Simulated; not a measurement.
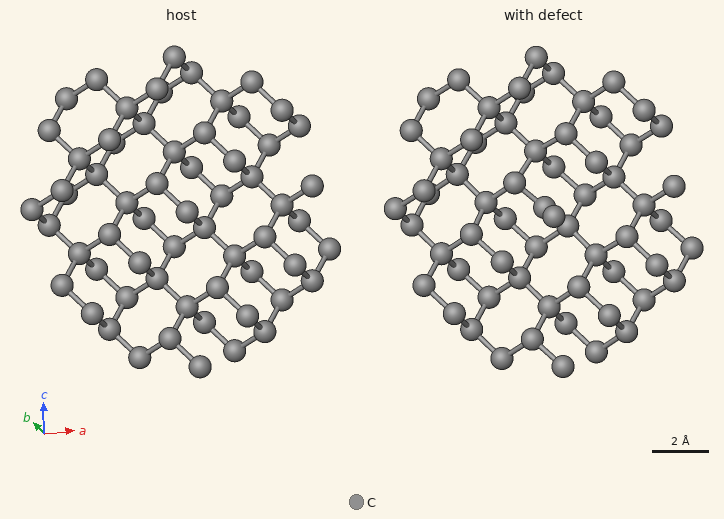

Left: perfect C. Right: the same region with one point defect, after relaxing the atoms in a supercell of 64 sites. A ball-and-stick model of the atoms within 5.9 Å of one point, in a slice 3.4 Å thick across the line of sight, seen slightly off an axis.

Theory: DFT, PBEsol, PAW, plane waves. Set-up: plane-wave cutoff 420 eV; k-point mesh 1 × 1 × 1; mesh shifted by (0.25, 0.25, 0.25); no spin polarisation. Fermi-Dirac smearing of 0.01 eV. The axes drawn are those of the host's conventional cell.

Which defect is it?

Answer. An extra carbon atom is put between the host's atoms (an interstitial).

The charge state of the cell is 0.

What does the relaxation do around it?

Answer. The C atom starts with 6 C at 1.47 to 1.48 Å around its place and ends with 3 C at 1.28 to 1.41 Å. Of the host's atoms, a carbon atom moves furthest from its site, by 0.64 Å. The C atom itself moves 0.93 Å from where it was put.

Limits of the set-up: the periodic images lie only 7.1 Å apart, so the values are limited by the cell's size.

The PBEsol relaxation behind this (65 atoms in its input) took 15 s of wall time on one NVIDIA H100 GPU, with 2 threads of AMD EPYC 7R13. The machine was shared, so the time is rough. The program was a development build.
